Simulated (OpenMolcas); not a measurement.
# [SiH3]− (SMILES [SiH3-]): levels of theory compared

Aim: a comparison of 6 runs (B3LYP/6-31G*, B3LYP/cc-pVTZ, BHLYP/cc-pVTZ, M06-L/cc-pVTZ, PBE/cc-pVTZ, TPSS/cc-pVTZ) of [SiH3]−. 

Program for the calculation: OpenMolcas 26.06.

1 further run of the same task is left out (set aside as unsound or not needed).

**1. The molecule**

The species is [SiH3]− (4 atoms), meant as a singlet with charge -1. As SMILES, `[SiH3-]`. The shape is that of a PBE0-D4/def2-TZVPD optimisation.

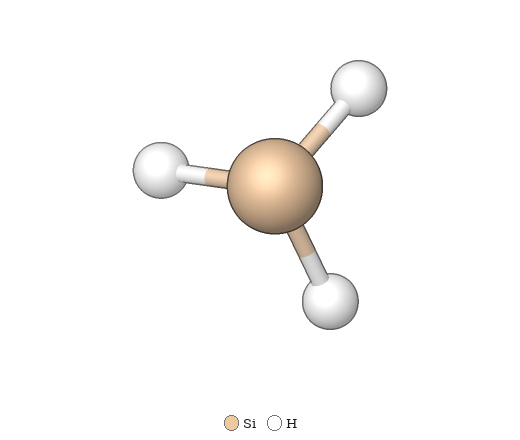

Viewed from a chosen angle; silicon light orange, hydrogen white.

**2. Energy and forces at B3LYP/6-31G(d) (spherical functions) (run 1)**

The input, job.inp:

```
* H3Si Kohn-Sham DFT
>>> EXPORT MOLCAS_PRINT=2
&GATEWAY
BasLib
$CurrDir
BasisSet
Si.6-31Gs....
Si1 0.539700 -0.050700 -0.300900 angstrom
End of Basis
BasisSet
H.6-31Gs....
H2 0.426600 0.622300 1.085900 angstrom
H3 -0.298500 -1.283700 0.106800 angstrom
H4 -0.667800 0.712200 -0.891800 angstrom
End of Basis
&SEWARD
GridInput
Grid=UltraFine
End of Grid
&SCF
Charge
-1
KSDFT
B3LYP
Thresholds
1e-10 1e-07 1e-07 1e-05
PrOrbitals
1 1
&ALASKA
```

The basis set 6-31G* is read from a file made from the Basis Set Exchange's data (not shown).

Command:

```console
$ export MOLCAS_MEM=1860
$ pymolcas job.inp > job.log
```

The program printed:

```text
--- Start Module: gateway ---
[...]
--- Stop Module: gateway /rc=_RC_ALL_IS_WELL_ ---
[...]
      Basis functions           24
[...]
--- Start Module: scf ---
[...]
       Convergence after  12 Iterations
[...]
::    Total KS-DFT energy                            -291.2700680800
[...]
      Total spin, S                                     0.0000000000
[...]
      Total electronic charge=   18.000000
      Total            charge=   -1.000000
[...]
      Dipole Moment (debye):
      Origin of the operator (angstrom)=    0.4695   -0.0441   -0.2618
                   X= -3.2172E-01               Y=  3.0223E-02               Z=  1.7974E-01           Total=  3.6976E-01
      Center of Charge (angstrom)
[...]
--- Stop Module: scf /rc=_RC_ALL_IS_WELL_ ---
[...]
--- Start Module: alaska ---
[...]
 *              Molecular gradients               *
 **************************************************
  Irreducible representation: a
 ------------------------------------------------------------------------------------------
                              X                       Y                       Z
 ------------------------------------------------------------------------------------------
  SI1              -3.13560981142347E-03    2.92283966705276E-04    1.77494265918643E-03
  H2                5.96460711212499E-04   -5.51756857589680E-04   -1.33291184958217E-03
  H3                1.13625448915289E-03    8.72377335279673E-04   -5.90966850036123E-04
  H4                1.40289461105558E-03   -6.12904444395657E-04    1.48936040436198E-04
 ------------------------------------------------------------------------------------------
--- Stop Module: alaska /rc=_RC_ALL_IS_WELL_ ---
[...]
```

It took 7.5 s on 1 thread of Intel Xeon Platinum 8259CL at 2.50GHz (Skylake/Cascade Lake), shared host; peak memory 0.37 GiB.

**3. Energy and gradient at B3LYP/cc-pVTZ (run 2)**

The input, job.input:

```
&GATEWAY
 BasLib=$CurrDir
 Coord
 4
 angstrom
 Si       0.539700      -0.050700      -0.300900
 H        0.426600       0.622300       1.085900
 H       -0.298500      -1.283700       0.106800
 H       -0.667800       0.712200      -0.891800
 Basis=cc-pVTZ
 Group=NoSym

&SEWARD
 GridInput
 Grid=UltraFine
 End of Grid

&SCF
 Charge=-1
 KSDFT=B3LYP
 Thresholds=1e-10 1e-07 1e-07 1e-05
 PrOrbitals=0

&ALASKA
```

The basis set cc-pVTZ is read from a file made from the Basis Set Exchange's data (not shown).

Command:

```console
$ export MOLCAS_MEM=1860
$ pymolcas job.input > job.log
```

The program printed:

```text
--- Start Module: gateway ---
[...]
--- Stop Module: gateway /rc=_RC_ALL_IS_WELL_ ---
[...]
      Basis functions           76
[...]
--- Start Module: scf ---
[...]
       Convergence after  17 Iterations
[...]
::    Total KS-DFT energy                            -291.3095548956
[...]
      Total spin, S                                     0.0000000000
[...]
      Total electronic charge=   18.000000
      Total            charge=   -1.000000
[...]
      Dipole Moment (debye):
      Origin of the operator (angstrom)=    0.4695   -0.0441   -0.2618
                   X=  2.4058E-01               Y= -2.2626E-02               Z= -1.3379E-01           Total=  2.7621E-01
      Center of Charge (angstrom)
[...]
--- Stop Module: scf /rc=_RC_ALL_IS_WELL_ ---
[...]
--- Start Module: alaska ---
[...]
 *              Molecular gradients               *
 **************************************************
  Irreducible representation: a
 ------------------------------------------------------------------------------------------
                              X                       Y                       Z
 ------------------------------------------------------------------------------------------
  SI1              -1.88084880396699E-03    1.74374539092248E-04    1.07013145829082E-03
  H2                3.14871247374394E-04   -3.77968813699558E-04   -8.77264138256173E-04
  H3                6.90579213053377E-04    6.20756063577144E-04   -3.57423009076263E-04
  H4                8.75398343549216E-04   -4.17161788961229E-04    1.64555689042167E-04
 ------------------------------------------------------------------------------------------
--- Stop Module: alaska /rc=_RC_ALL_IS_WELL_ ---
[...]
```

Run time: 32 s. Hardware: 1 thread of Intel Xeon Platinum 8259CL at 2.50GHz (Skylake/Cascade Lake), shared host; peak memory 0.43 GiB.

Runs 3 to 5 aren't shown in full; the table further down has their settings and results.

**4. Energy and gradient at TPSS/cc-pVTZ (run 6)**

The input, job.input:

```
* H3Si Kohn-Sham DFT

&GATEWAY
  BasLib=$CurrDir
  Coord
  4
  angstrom
  Si       0.539700      -0.050700      -0.300900
  H        0.426600       0.622300       1.085900
  H       -0.298500      -1.283700       0.106800
  H       -0.667800       0.712200      -0.891800
  Basis=cc-pVTZ
  Group=NoSym

&SEWARD
  GridInput
  Grid=UltraFine
  End of Grid

&SCF
  Charge=-1
  KSDFT=2
  1.0 MGGA_X_TPSS
  1.0 MGGA_C_TPSS
  Thresholds=1e-10 1e-07 1e-07 1e-05
  PrOrbitals=1 1

&ALASKA
```

The basis set cc-pVTZ is read from a file made from the Basis Set Exchange's data (not shown).

Command:

```console
$ export MOLCAS_MEM=1860
$ pymolcas job.input > job.log
```

The program printed:

```text
--- Start Module: gateway ---
[...]
--- Stop Module: gateway /rc=_RC_ALL_IS_WELL_ ---
[...]
      Basis functions           76
[...]
--- Start Module: scf ---
[...]
       Convergence after  14 Iterations
[...]
::    Total KS-DFT energy                            -291.3113680606
[...]
      Total spin, S                                     0.0000000000
[...]
      Total electronic charge=   18.000000
      Total            charge=   -1.000000
[...]
      Dipole Moment (debye):
      Origin of the operator (angstrom)=    0.4695   -0.0441   -0.2618
                   X=  9.1614E-02               Y= -8.6486E-03               Z= -5.0742E-02           Total=  1.0508E-01
      Center of Charge (angstrom)
[...]
--- Stop Module: scf /rc=_RC_ALL_IS_WELL_ ---
[...]
--- Start Module: alaska ---
[...]
 *              Molecular gradients               *
 **************************************************
  Irreducible representation: a
 ------------------------------------------------------------------------------------------
                              X                       Y                       Z
 ------------------------------------------------------------------------------------------
  SI1              -2.18180756922193E-03    2.12401671477014E-04    1.22276681365219E-03
  H2                5.18934138366962E-04   -2.96887059132889E-04   -7.70436427117716E-04
  H3                7.69592823556930E-04    3.97911068264811E-04   -4.13251387219482E-04
  H4                8.93280607283442E-04   -3.13425680605661E-04   -3.90789993003349E-05
 ------------------------------------------------------------------------------------------
--- Stop Module: alaska /rc=_RC_ALL_IS_WELL_ ---
[...]
```

Run time: 32 s. Hardware: 1 thread of Intel Xeon Platinum 8259CL at 2.50GHz (Skylake/Cascade Lake), shared host; peak memory 0.43 GiB.

**5. The series**

```
run                               level  energy (Eh)  HOMO energy (eV)  LUMO energy (eV)  HOMO–LUMO gap (eV)  wall time
  1  B3LYP/6-31G* (spherical functions)  -291.270068              0.94              7.10                6.16      7.5 s
  2                       B3LYP/cc-pVTZ  -291.309555              0.68              6.58                5.90       32 s
  3                       BHLYP/cc-pVTZ  -291.274960             -0.34              7.57                7.91       24 s
  4                       M06-L/cc-pVTZ  -291.277720              1.30              6.38                5.08       33 s
  5                         PBE/cc-pVTZ  -291.122161              1.44              6.00                4.56       25 s
  6                        TPSS/cc-pVTZ  -291.311368              1.33              6.16                4.83       32 s
```

**6. Summary of results**

```
                                                    quantity          value
                                         run 6: total energy  -291.31137 Eh
                                          run 6: HOMO energy        1.33 eV
                                          run 6: LUMO energy        6.16 eV
run 6: HOMO–LUMO gap (to an unbound level, set by the basis)        4.83 eV
                             run 6: largest force on an atom     0.129 eV/Å
```

**Reading.** The HOMO–LUMO gap runs from 4.56 eV (PBE/cc-pVTZ) to 7.91 eV (BHLYP/cc-pVTZ). The empty levels of an anion lie above zero and hang on the basis. Totals of different functionals can't be ranked against each other. In runs 1, 2, 4, 5, 6 the HOMO lies above zero, so the outermost electron may be held by the basis alone. All runs together took 2.6 min, the longest 33 s.
